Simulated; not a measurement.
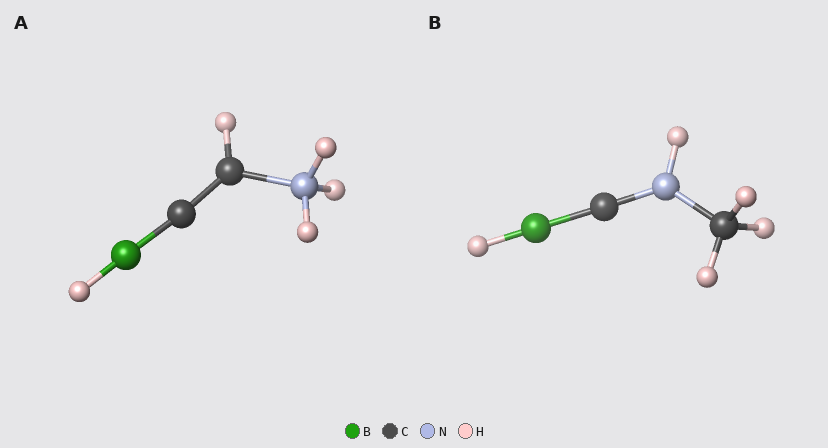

2 stationary structures of one formula. Charge +1, singlet. Geometries: PBE-D4/def2-SVP. Electronic energies: PBE-D4/def2-SVP, without zero-point energy. No frequency run is at hand to confirm each as a minimum. Each is one conformer, not always the lowest.

**Which is lowest in energy, and by how much?**

A is lowest; B lies 0.424 eV above it.

Of two timed runs behind this (inputs of 9 atoms), the shorter took 8.5 s of wall time and the longer 12 s, on 2 threads of Arm Neoverse V2. The hosts were shared, so the times are rough. The program was a development build.
